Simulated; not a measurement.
# Y2ZrSe3: from the start to rest

Wanted: the geometry at rest of Y2ZrSe3 (a structure type of another compound, with these elements put in), relaxing cell and atoms, and its electronic structure there.

Method: DFT, PBE, no spin polarisation, plane waves, PAW.

### 1 The system as given

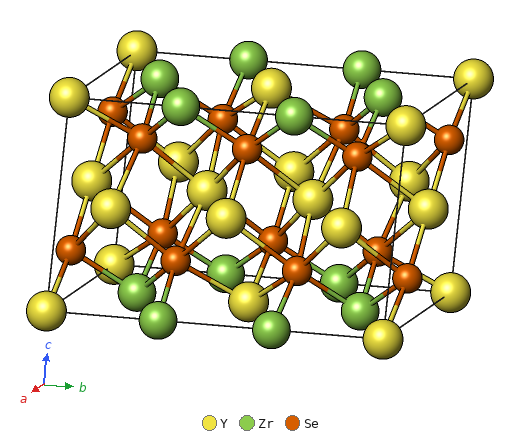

The structure slightly off an axis: yttrium yellow, zirconium green, selenium orange. The cell drawn here is the conventional one.

Symmetry: C2/m, No. 12, monoclinic system. The conventional cell has a = 7.174 Å, b = 12.442 Å, c = 7.518 Å, α = 90.00°, β = 108.81°, γ = 90.00°. Y (site symmetry 2/m) is surrounded by 6 Se at 3.03 to 3.04 Å. Around Y (site symmetry 2) lie 6 Se at 3.02 to 3.20 Å. Zr (site symmetry 2) is surrounded by 6 Se at 2.79 to 2.81 Å. Y (site symmetry 2/m) has 6 Se at 2.97 to 3.17 Å as nearest neighbours. Se (site symmetry 1) has 2 Zr at 2.79 to 2.80 Å and 4 Y at 3.02 to 3.20 Å as nearest neighbours. Around Se (site symmetry m) lie 2 Zr at 2.81 Å and 4 Y at 2.97 to 3.10 Å.

Symmetry-reduced, conventional setting; the input below types the cell that was run:

```cif
data_structure
_symmetry_space_group_name_H-M 'C2/m'
_symmetry_Int_Tables_number 12
_cell_length_a 7.1742
_cell_length_b 12.4422
_cell_length_c 7.5182
_cell_angle_alpha 90.000
_cell_angle_beta 108.810
_cell_angle_gamma 90.000
_cell_volume 635.25
loop_
_atom_site_label
_atom_site_type_symbol
_atom_site_symmetry_multiplicity
_atom_site_Wyckoff_symbol
_atom_site_fract_x
_atom_site_fract_y
_atom_site_fract_z
_atom_site_occupancy
Y1 Y 2 a 0.00000 0.00000 0.00000 1
Y2 Y 4 h 0.00000 0.15710 0.50000 1
Zr1 Zr 4 g 0.50000 0.16845 0.00000 1
Y3 Y 2 d 0.50000 0.00000 0.50000 1
Se1 Se 8 j 0.74387 0.18040 0.77559 1
Se2 Se 4 i 0.28513 0.00000 0.77725 1
```

The first density is read from a saved solution for the starting cell.

### 2 Relaxing

Input file input.yaml:

```yaml
crystal:
  lattice:
    - [7.174208, 0.0, 0.0]
    - [3.587104, -6.2211, 0.0]
    - [2.424084, 0.0, -7.116638]
  atoms:
    - { symbol: "Y", position: [0.0, 0.0, 0.0] }
    - { symbol: "Y", position: [0.1571, 0.6858, 0.5] }
    - { symbol: "Y", position: [0.8429, 0.3142, 0.5] }
    - { symbol: Zr, position: [0.66845, 0.6631, 0.0] }
    - { symbol: Zr, position: [0.33155, 0.3369, 0.0] }
    - { symbol: "Y", position: [0.5, 0.0, 0.5] }
    - { symbol: Se, position: [0.92427, 0.6392, 0.22441] }
    - { symbol: Se, position: [0.43653, 0.6392, 0.77559] }
    - { symbol: Se, position: [0.07573, 0.3608, 0.77559] }
    - { symbol: Se, position: [0.56347, 0.3608, 0.22441] }
    - { symbol: Se, position: [0.28513, 0.0, 0.22275] }
    - { symbol: Se, position: [0.71487, 0.0, 0.77725] }
  symmetry: { tolerance: 0.0003 }
kpoints:
  mp_grid: { grid: [3, 3, 3], shift: [0, 0, 0] }
magnetization:
  spin_polarized: false
scf:
  occupations: { method: fermi_dirac }
  lower_state_search: "off"
hamiltonian:
  pseudopotentials: { kind: paw }
  xc: pbe
basis:
  ecutwfc: 420
  fft_grid_basis: typed
relax:
  max_steps: 40
  cell: { p_target: 0.0 }
output:
  forces: true
  stress: true
  eigenvalues: true
  bader: false
  populations: true
  elf: true
  write_potential: true
  volumetric_format: npy
  dos:
    e_range: [-12, 8]
    de: 0.05
    projected: { site_lists: { Se: [Se], "Y": ["Y"], Zr: [Zr] } }
  write_density: true
checkpoint:
  read: saved_state
```

Run with:

```sh
> dft run input.yaml --threads 2 --pin off --max-ram 2560MiB --backend cpu --events-out ev --progress --plain --runs-dir out
```

Standard output, cut to the lines that bear on the results:

```text
Warning: checkpoint.read: basis.xc_grid differs: saved 1, current 2 (points along each axis for each point of the dense box; where the key is left out runs that use forces, runs that use the stress, dielectric runs by a finite field, finite-displacement phonons, runs of [...]
Warning: RAYON_NUM_THREADS=2 ignored (pool sized by the plan → 2); use --threads N
[...]
Pseudopotentials: kind: paw
Pseudopotential: Y, paw, valence charge 11, recommended cutoff 420 eV (normal), Y.paw
Pseudopotential: Zr, paw, valence charge 12, recommended cutoff 420 eV (normal), Zr.paw
Pseudopotential: Se, paw, valence charge 16, recommended cutoff 420 eV (normal), Se.paw
Functional definition: PBE
[...]
Crystal: 12 atoms, lattice volume = 317.626 Å³
Basis set: ecut = 420 eV, 6171 PW (Γ), exchange–correlation on 96×96×108 points (8 copies of the dense FFT grid, shifted against one another)
Bands: 99, of which v1, the nominal top of the filled ones, is band 82 counted from 1 (81 counted from 0)
Symmetry: 4 space group operations
Space group: C2/m (ITA 12), of the structure as read, at distance tolerance 2.0e-3 Å
k-points: 10 of 27
[...]
SCF iter   1: F=—  HF=-56593.229182 eV  |F-HF|=—  |Δ(HF+E_count)|=         —  Δρ=9.88e-4  dr2=4.00e-3  ethr=2.50e-6  ⟨swp⟩=2.1  Hψ=5666  notcnv=0
[...]
relax step   1: F+E_penalty+E_count = -56593.22905546 eV  Δ(F+E_penalty+E_count) = +0.000e0 eV  max|allowed force component| = 6.618e-1 eV/Å  Δτ_max = 0.0000 Å  P = -7.933 GPa  Ω = 317.626 Å³  (7 SCF iters, dr2 threshold 1.00e-7 eV, accepted)
[...]
relax step   4: F+E_penalty+E_count = -56595.19582819 eV  Δ(F+E_penalty+E_count) = -5.462e-2 eV  max|allowed force component| = 7.746e-2 eV/Å  Δτ_max = 0.0420 Å  P = +0.142 GPa  Ω = 273.218 Å³  energy of the carried Pulay correction = +2.476e-3 eV  (7 SCF iters, dr2 threshold 1.20e-6 eV, accepted)
[...]
relax step   5: F+E_penalty+E_count = -56595.19805597 eV  Δ(F+E_penalty+E_count) = -2.228e-3 eV  max|allowed force component| = 1.213e-2 eV/Å  Δτ_max = 0.0162 Å  P = +0.063 GPa  Ω = 273.399 Å³  energy of the carried Pulay correction = +2.465e-3 eV  (6 SCF iters, dr2 threshold 3.75e-7 eV, accepted)
```

### 3 The log goes on

Output, continued:

```text
Crystal: 12 atoms, lattice volume = 273.613 Å³
Basis set: ecut = 420 eV, 5347 PW (Γ), exchange–correlation on 96×96×108 points (8 copies of the dense FFT grid, shifted against one another)
iter 1 solved again at ethr=1.80e-7 eV; its pass at ethr=3.10e-3 eV (dr2=2.95e-4 eV) is discarded
SCF iter   1: F=—  HF=-56595.198370 eV  |F-HF|=—  |Δ(HF+E_count)|=         —  Δρ=2.42e-4  dr2=3.12e-4  ethr=1.80e-7  ⟨swp⟩=2.0  Hψ=4398  notcnv=0
preconditioner: auto → Kerker (q_TF=auto, 2.505 Å⁻¹)  [metal: Δε(μ)=0.056 eV  Ē_g=7.951 eV  σ=0.100 eV  W_gap=0.14  n_scr=72 (ndim 8)  ℏωp=16.8 eV  f_vac=0.000  D(μ)=6.10/eV (n_scr^D=38)]
SCF iter   2: F=—  HF=-56595.198327 eV  |F-HF|=—  |Δ(HF+E_count)|=   4.31e-5  Δρ=1.33e-4  dr2=1.14e-4  ethr=1.80e-7  ⟨swp⟩=1.0  Hψ=990  notcnv=0
SCF iter   3: F=—  HF=-56595.198297 eV  |F-HF|=—  |Δ(HF+E_count)|=   2.98e-5  Δρ=2.60e-5  dr2=6.05e-6  ethr=6.97e-8  ⟨swp⟩=2.0  Hψ=1272  notcnv=0
SCF iter   4: F=—  HF=-56595.198283 eV  |F-HF|=—  |Δ(HF+E_count)|=   1.33e-5  Δρ=1.13e-5  dr2=7.16e-7  ethr=3.69e-9  ⟨swp⟩=2.0  Hψ=1806  notcnv=0
SCF iter   5: F=—  HF=-56595.198283 eV  |F-HF|=—  |Δ(HF+E_count)|=   5.56e-7  Δρ=6.50e-6  dr2=1.87e-7  ethr=4.37e-10  ⟨swp⟩=2.0  Hψ=1760  notcnv=0
SCF iter   6: F=-56595.198283 eV  HF=-56595.198283 eV  |F-HF|=1.13e-8  |Δ(HF+E_count)|=   4.22e-9  Δρ=1.81e-6  dr2=1.51e-8  ethr=1.86e-11  ⟨swp⟩=6.3  Hψ=7042  notcnv=0
SCF 6 converged in 6 iterations: F = -56595.198283 eV  dr2 = 1.51e-8
relax step   6: F+E_penalty+E_count = -56595.19828285 eV  Δ(F+E_penalty+E_count) = -2.269e-4 eV  max|allowed force component| = 6.973e-3 eV/Å  Δτ_max = 0.0029 Å  P = -0.004 GPa  Ω = 273.613 Å³  energy of the carried Pulay correction = +2.452e-3 eV  (6 SCF iters, dr2 threshold 3.05e-8 eV, accepted)
Basis set: ecut = 420 eV, 5347 PW (Γ), exchange–correlation on 96×96×96 points (8 copies of the dense FFT grid, shifted against one another)
Initial wavefunctions: pseudopotential atomic-orbital guess (no wavefunctions were taken with the density)
iter 1 solved again at ethr=8.27e-9 eV; its pass at ethr=3.10e-3 eV (dr2=1.36e-5 eV) is discarded
SCF iter   1: F=—  HF=-56595.196228 eV  |F-HF|=—  |Δ(HF+E_count)|=         —  Δρ=6.62e-5  dr2=1.28e-6  ethr=8.27e-9  ⟨swp⟩=3.4  Hψ=6537  notcnv=0
preconditioner: auto → Kerker (q_TF=auto, 2.505 Å⁻¹)  [metal: Δε(μ)=0.057 eV  Ē_g=7.951 eV  σ=0.100 eV  W_gap=0.14  n_scr=72 (ndim 8)  ℏωp=16.8 eV  f_vac=0.000  D(μ)=6.10/eV (n_scr^D=38)]
SCF iter   2: F=—  HF=-56595.196211 eV  |F-HF|=—  |Δ(HF+E_count)|=   1.70e-5  Δρ=3.66e-5  dr2=6.22e-7  ethr=7.81e-10  ⟨swp⟩=2.0  Hψ=1784  notcnv=0
SCF iter   3: F=—  HF=-56595.196213 eV  |F-HF|=—  |Δ(HF+E_count)|=   1.38e-6  Δρ=1.29e-5  dr2=9.85e-8  ethr=3.79e-10  ⟨swp⟩=2.0  Hψ=1216  notcnv=0
SCF iter   4: F=—  HF=-56595.196213 eV  |F-HF|=—  |Δ(HF+E_count)|=   1.46e-7  Δρ=1.40e-6  dr2=3.13e-9  ethr=6.00e-11  ⟨swp⟩=2.0  Hψ=1810  notcnv=0
SCF iter   5: F=—  HF=-56595.196213 eV  |F-HF|=—  |Δ(HF+E_count)|=   1.06e-9  Δρ=1.99e-7  dr2=2.58e-10  ethr=1.91e-12  ⟨swp⟩=2.0  Hψ=1783  notcnv=0
SCF iter   6: F=-56595.196213 eV  HF=-56595.196213 eV  |F-HF|=1.46e-11  |Δ(HF+E_count)|=  5.82e-11  Δρ=6.77e-8  dr2=2.44e-11  ethr=1.00e-12  ⟨swp⟩=5.1  Hψ=4317  notcnv=0
SCF 7 converged in 6 iterations: F = -56595.196213 eV  dr2 = 2.44e-11
relax step   7: F+E_penalty+E_count = -56595.19621274 eV  Δ(F+E_penalty+E_count) = +2.070e-3 eV  max|allowed force component| = 6.895e-3 eV/Å  Δτ_max = 0.0000 Å  P = -0.005 GPa  Ω = 273.613 Å³  stress off target by 1.04e-2 GPa  SCF on the basis re-selected at this cell (its energy is not comparable with the rows above)  (6 SCF iters)
basis re-selected at this cell: Δ(F+E_penalty+E_count) = +2.070e-3 eV, ΔP = -0.001 GPa vs the last step (what re-selecting the basis moved, of the pressure what is left beyond the Pulay correction that the steps carried, after the strain that the cell walked since its last selection, with what the two solves' SCF thresholds leave and, on support functions, any second-order correction that the steps lacked; it is no measure of the basis error at this ecutwfc). The dense FFT grid was sized anew with the basis: this SCF ran on 48×48×48 points, the steps before it on 48×48×54, so part of this shift can come from that change (see relax.cell in the input reference). This SCF's stress stands 1.04e-2 GPa from its target on what of the cell is left free (relax.cell.stress_tol is 5.00e-2 GPa) and its largest allowed force component is 6.90e-3 eV/Å (relax.f_tol is 1.00e-2 eV/Å): within both
SCF converged after 6 iterations
Free energy (F): -56595.196213 eV
Harris-Foulkes:  -56595.196213 eV  (|F-HF|=1.46e-11)
Internal energy: -56594.990896 eV  (E = F + TS)
E sigma→0 (E₀):  -56595.093554 eV
Entropy (-TS):   -0.205317 eV (-17.110 meV/atom)
Fermi energy:    13.324283 eV
--- Per-component energies (eV) ---
  E_band       = -2581.224691
  E_kinetic    = 2616.751287
  E_local      = -17352.521303  (includes V_loc(G=0)·N_el)
  E_nonlocal   = -3215.731722
  E_hartree    = 8106.337613
  E_xc         = -1653.427591
  E_vxc        = -1783.590480  (∫ρ·V_xc dr)
  E_paw        = -28677.596282  (= ΣΔE_a)
  E_vpaw       = 941.196057  (= ΣTr[D̂ρ^β])
  E_aug_tail   = -0.003464  (compensation charges beyond the density's cutoff)
  E_ewald      = -16418.799434
  E_smearing   = -0.205317  (= −TS)
  E_closure    = 0.000000  (closes the sum)
  Σ components = -56595.196213   (vs F -56595.196213, Δ=0.00e0)
--- Forces (eV/Å), atoms counted from 1 ---
  atom   1  Y     -0.00000000     0.00000000     0.00000000
  atom   2  Y      0.00000000    -0.00145752     0.00000000
  atom   3  Y     -0.00000000     0.00145752     0.00000000
  atom   4  Zr    -0.00000000    -0.00689548     0.00000000
  atom   5  Zr     0.00000000     0.00689548     0.00000000
  atom   6  Y      0.00000000    -0.00000000     0.00000000
  atom   7  Se    -0.00036012     0.00088077     0.00252913
  atom   8  Se     0.00036012     0.00088077    -0.00252913
  atom   9  Se     0.00036012    -0.00088077    -0.00252913
  atom  10  Se    -0.00036012    -0.00088077     0.00252913
  atom  11  Se     0.00004056    -0.00000000     0.00103470
  atom  12  Se    -0.00004056     0.00000000    -0.00103470
  max |Σ_I F_I| component: 4.34e-19 eV/Å
--- Stress (GPa, compression-positive) ---
       -0.001832       0.000000      -0.002535
        0.000000      -0.003590      -0.000000
       -0.002535      -0.000000      -0.009623
  P = ⅓ Tr σ = -0.0050 GPa (-0.050 kbar)
--- Band table (eV; the first three rows and the last of 10) ---
  k-point 0: bands = ["-36.7384", "-36.7367", "-35.7846", "-35.7845", "-35.7844", "-35.7830", "-35.7796", "-35.7779", "-35.7767", "-35.7764", "-35.7764", "-35.7760", "-35.7719", "-35.7719", "-35.7718", "-35.7716", "-35.7716", "-35.7716", "-35.7669", "-35.7666", "-35.7665", "-35.7665", "-35.7665", "-35.7665", "-35.7646", "-35.7645", "-35.7645", "-35.7644", "-35.7620", "-35.7620", "-35.7594", "-35.7593", "-30.4027", "-30.3821", "-30.3754", "-30.2368", "-14.8550", "-14.8478", "-14.8084", "-14.8031", "-14.7864", "-14.7689", "-10.5631", "-10.5286", "-10.5199", "-10.5028", "-10.5015", "-10.4776", "-10.4495", "-10.3768", "-10.3709", "-10.3433", "-10.3283", "-10.2680", "-1.9863", "-1.0925", "-1.0925", "-1.0552", "-1.0522", "-0.8416", "6.3087", "7.1727", "7.2708", "7.3134", "7.4059", "7.9181", "8.0281", "8.1522", "8.1768", "8.1782", "8.2922", "8.5142", "8.5229", "8.6468", "8.7000", "10.2628", "10.2670", "10.4266", "12.6322", "12.6522", "12.8924", "13.1177", "13.4261", "13.5046", "13.5407", "13.6864", "13.7039", "14.0977", "14.1397", "14.2469", "14.9451", "15.0916", "15.1352", "15.1781", "15.1888", "15.2316", "15.3083", "15.6533", "15.6986"]
  k-point 1: bands = ["-36.7384", "-36.7367", "-35.7847", "-35.7845", "-35.7844", "-35.7828", "-35.7797", "-35.7779", "-35.7767", "-35.7765", "-35.7764", "-35.7759", "-35.7720", "-35.7718", "-35.7718", "-35.7716", "-35.7716", "-35.7715", "-35.7668", "-35.7666", "-35.7666", "-35.7666", "-35.7665", "-35.7665", "-35.7646", "-35.7645", "-35.7645", "-35.7644", "-35.7620", "-35.7620", "-35.7594", "-35.7593", "-30.4026", "-30.3820", "-30.3754", "-30.2370", "-14.8552", "-14.8476", "-14.8085", "-14.8028", "-14.7858", "-14.7689", "-10.5394", "-10.5242", "-10.5147", "-10.5126", "-10.5066", "-10.4659", "-10.4633", "-10.3742", "-10.3703", "-10.3419", "-10.3314", "-10.2923", "-1.7304", "-1.1586", "-1.0928", "-1.0913", "-1.0549", "-1.0534", "7.0650", "7.1675", "7.2952", "7.2975", "7.4060", "7.9548", "7.9892", "8.1436", "8.3111", "8.4564", "8.4662", "8.5491", "8.5508", "8.6682", "8.6978", "8.9366", "9.4981", "9.5035", "13.0065", "13.0182", "13.0398", "13.2136", "13.3078", "13.6978", "13.7064", "13.9358", "13.9988", "14.1021", "14.4315", "14.4318", "14.7460", "14.7603", "15.1776", "15.2056", "15.2857", "15.3389", "15.5208", "15.5233", "15.8030"]
  k-point 2: bands = ["-36.7381", "-36.7371", "-35.7845", "-35.7845", "-35.7844", "-35.7826", "-35.7796", "-35.7786", "-35.7769", "-35.7765", "-35.7764", "-35.7756", "-35.7719", "-35.7718", "-35.7718", "-35.7717", "-35.7716", "-35.7715", "-35.7669", "-35.7666", "-35.7666", "-35.7666", "-35.7664", "-35.7664", "-35.7646", "-35.7645", "-35.7644", "-35.7644", "-35.7620", "-35.7620", "-35.7594", "-35.7593", "-30.4014", "-30.3815", "-30.3773", "-30.2368", "-14.8521", "-14.8476", "-14.8158", "-14.7976", "-14.7835", "-14.7729", "-10.5805", "-10.5346", "-10.5316", "-10.4818", "-10.4675", "-10.4458", "-10.4366", "-10.4279", "-10.3860", "-10.3462", "-10.3274", "-10.2670", "-1.7063", "-1.2846", "-1.1881", "-1.1121", "-0.9540", "-0.9254", "6.4045", "6.7903", "7.1336", "7.7190", "7.8486", "8.0993", "8.1530", "8.1934", "8.2573", "8.3155", "8.4846", "8.6052", "8.6112", "8.7118", "8.8200", "9.3058", "9.4389", "9.6903", "11.3874", "13.0372", "13.1429", "13.5961", "13.6681", "13.7468", "13.8727", "14.1223", "14.2454", "14.3034", "14.4690", "14.4803", "14.5933", "14.8585", "14.9485", "14.9745", "15.2704", "15.3290", "15.4348", "15.6300", "15.9164"]
  k-point 9: bands = ["-36.7376", "-36.7375", "-35.7846", "-35.7844", "-35.7841", "-35.7829", "-35.7797", "-35.7786", "-35.7766", "-35.7765", "-35.7765", "-35.7756", "-35.7720", "-35.7719", "-35.7718", "-35.7716", "-35.7716", "-35.7714", "-35.7668", "-35.7666", "-35.7666", "-35.7665", "-35.7665", "-35.7665", "-35.7646", "-35.7645", "-35.7645", "-35.7644", "-35.7620", "-35.7620", "-35.7594", "-35.7593", "-30.4007", "-30.3798", "-30.3796", "-30.2370", "-14.8588", "-14.8285", "-14.8285", "-14.7975", "-14.7780", "-14.7777", "-10.5412", "-10.5396", "-10.5242", "-10.4998", "-10.4871", "-10.4742", "-10.4112", "-10.4062", "-10.3967", "-10.3409", "-10.3299", "-10.2872", "-1.3604", "-1.3538", "-1.3294", "-1.0520", "-1.0506", "-1.0307", "6.7621", "6.8161", "7.2925", "7.3752", "7.3844", "7.4550", "8.0205", "8.3174", "8.3622", "8.4427", "8.5644", "8.5853", "8.9358", "9.1190", "9.3360", "9.3707", "9.5011", "9.5319", "11.2947", "11.3030", "12.4688", "13.5071", "13.8886", "13.9454", "14.0123", "14.1926", "14.3034", "14.4186", "14.5046", "14.7143", "14.8415", "15.0081", "15.3070", "15.3142", "15.4503", "15.4882", "15.5764", "15.6089", "15.6464"]
--- Relaxed structure (6 steps of the walk, 6 accepted, 1 SCFs on fresh bases) ---
  F+E_penalty+E_count = -56595.19621274 eV   max|allowed force component| = 6.895e-3 eV/Å   (the final SCF, on the basis selected at the relaxed cell)
  cell:  # Å, volume = 273.6125 Å³
    - [7.019565786281759, 0.0, 0.01272729460719076]
    - [3.5097828931408794, -6.074270704239366, 0.00636364730359538]
    - [2.359206976022204, 0.0, -6.412716296542125]
  atoms:
    - { symbol: Y, position: [3.4985413550019877e-19, 0.0, -8.125201234893996e-20] }
    - { symbol: Y, position: [0.16591949594647634, 0.6681610081070469, 0.49999999999999983] }
    - { symbol: Y, position: [0.8340805040535231, 0.33183899189295296, 0.49999999999999994] }
    - { symbol: Zr, position: [0.6670551679706942, 0.665889664058611, 0.0] }
    - { symbol: Zr, position: [0.3329448320293054, 0.33411033594138895, -2.168404344971009e-19] }
    - { symbol: Y, position: [0.4999999999999998, 0.0, 0.49999999999999983] }
    - { symbol: Se, position: [0.9186101767454684, 0.6612534883515543, 0.2429563660264955] }
    - { symbol: Se, position: [0.42013633490297697, 0.6612534883515543, 0.7570436339735043] }
    - { symbol: Se, position: [0.08138982325453148, 0.3387465116484456, 0.7570436339735042] }
    - { symbol: Se, position: [0.5798636650970228, 0.3387465116484456, 0.2429563660264955] }
    - { symbol: Se, position: [0.2586319624482509, 0.0, 0.24131828732660496] }
    - { symbol: Se, position: [0.741368037551749, 0.0, 0.7586817126733948] }
--- Löwdin populations: 12 sites ---
  site symbol       q [e]
     0      Y     10.7210
     1      Y     10.6663
     2      Y     10.6663
     3     Zr     11.6807
     4     Zr     11.6807
     5      Y     10.6594
     6     Se     16.2334
     7     Se     16.2334
     8     Se     16.2334
     9     Se     16.2334
    10     Se     16.2386
    11     Se     16.2386
  spilling = 0.003139 (of n_electrons = 164.000000)
```

Run time: 6 min. Hardware: 2 threads of an Arm CPU, shared host; peak memory 0.85 GiB.

Step by step:

```csv
step,energy from step 1 (eV/cell),largest force component (eV/Å),pressure (GPa),volume (Å³)
1,0.0000,0.6618,-7.93,317.63
2,-1.7639,0.4212,-0.69,277.01
3,-1.9122,0.2372,1.49,269.11
4,-1.9668,0.0775,0.14,273.22
5,-1.9690,0.0121,0.06,273.40
6,-1.9692,0.0070,0.00,273.61
7,-1.9672,0.0069,-0.01,273.61
```

Step 1 is the start. Step 7 repeats the geometry before on a plane-wave basis chosen anew for that cell, so the energy can jump there without any move; the table keeps such jumps.

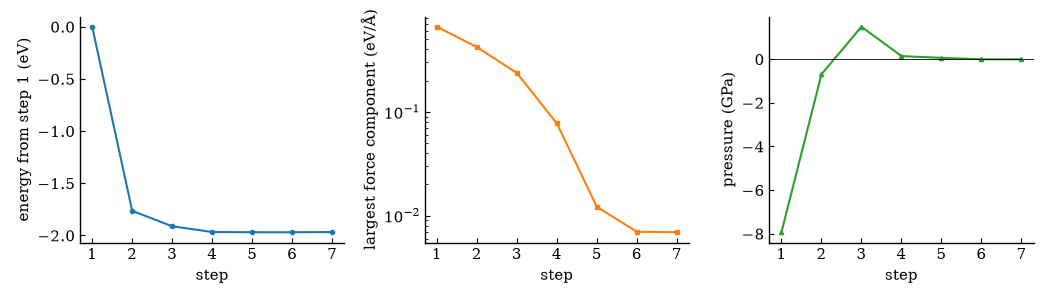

Energy, largest force and pressure along the relaxation.

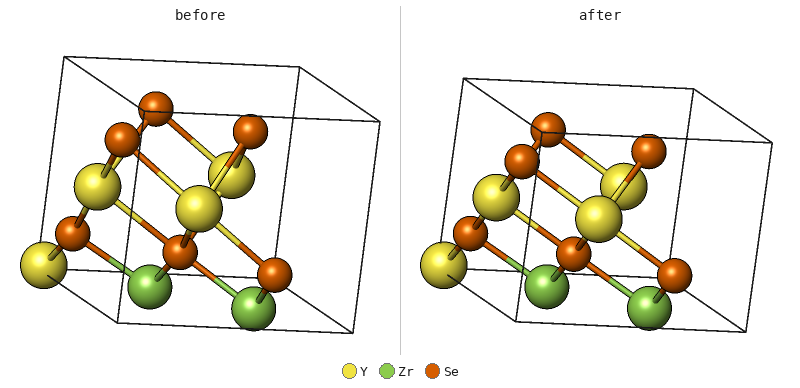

Before and after, at one scale. Each atom of the cell is drawn once.

| input's cell | before | after | change |
| --- | --- | --- | --- |
| a (Å) | 7.174 | 7.020 | -2.2 % |
| b (Å) | 7.181 | 7.015 | -2.3 % |
| c (Å) | 7.518 | 6.833 | -9.1 % |
| α (°) | 80.73 | 80.10 | -0.63° |
| β (°) | 71.19 | 69.91 | -1.28° |
| γ (°) | 60.03 | 59.98 | -0.05° |
| volume (Å³/atom) | 26.47 | 22.80 | -13.9 % |

The largest move, 0.20 Å, apart from the change of the cell, is shared by several atoms, Se9 among them.

(Part 1 of 2 ends here.)
